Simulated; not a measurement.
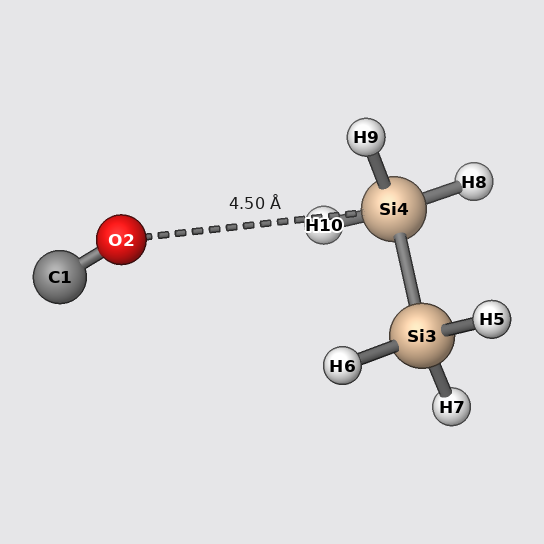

Two molecules or ions; the broken line marks their closest contact (measured against van der Waals radii). Geometry: a pair of rigid molecules at a changed separation. Program: an electronic-structure code.

Question: Which two species are they?

Answer: CO and Si2H6 (`[C-]#[O+].[SiH3][SiH3]`).

Give the counterpoise-corrected interaction energy (kcal/mol, monomers kept as in the pair) with RHF-CCSD(T) (frozen core)/def2-TZVPPD.

```csv
level,interaction energy (kcal/mol)
RHF-CCSD(T) (frozen core)/def2-TZVPPD,−0.3
```

Timing: 3 timed runs behind this (CCSD(T)/def2-TZVPPD; inputs of 2 to 10 atoms) took 34 s to 2 min of wall time each, on 4 threads of Arm Neoverse V2. The hosts were shared, and the program was a development build.
